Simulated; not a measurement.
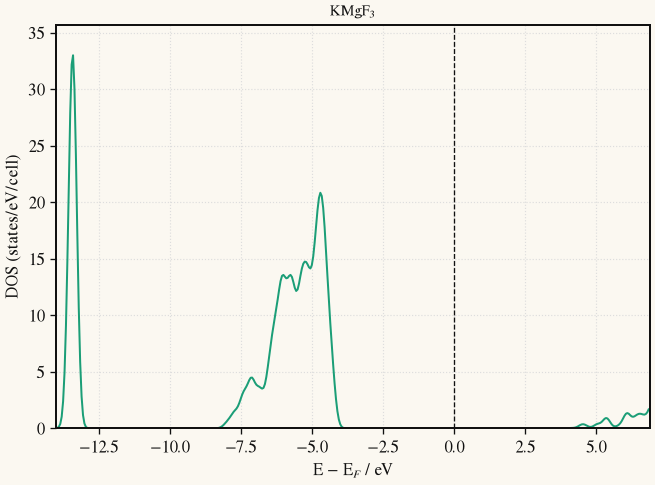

Write a caption that states what the plot shows.

Density of states of KMgF3, space group Pm-3m, 10 atoms in the cell, CsInF3-225 type type. Level of theory: DFT, r2SCAN+rVV10, plane waves, PAW, no spin polarisation, 6×6×6 k mesh, 500 eV cutoff. Energies are counted from the Fermi level. The curve is built from the levels of the k mesh with Gaussians 0.3 eV wide, which also blur the band edges.

There is a gap; over the k points computed it is 8.33 eV (direct among those points). The upper group of valence states starts about 3.9 eV under the valence-band top (which lies at −4.2 eV on this axis), with a gap beneath it; it holds about 36 electrons a cell. Within the window shown, the tallest peak of the filled states lies 9.2 eV under the valence-band top, at about 33 states per eV and cell.

Time and hardware: the r2SCAN+rVV10 single point behind this (10 atoms in its input) took 7.6 s of wall time on 4 threads of Arm Neoverse V1. The host was shared with other jobs. The program was a development build.
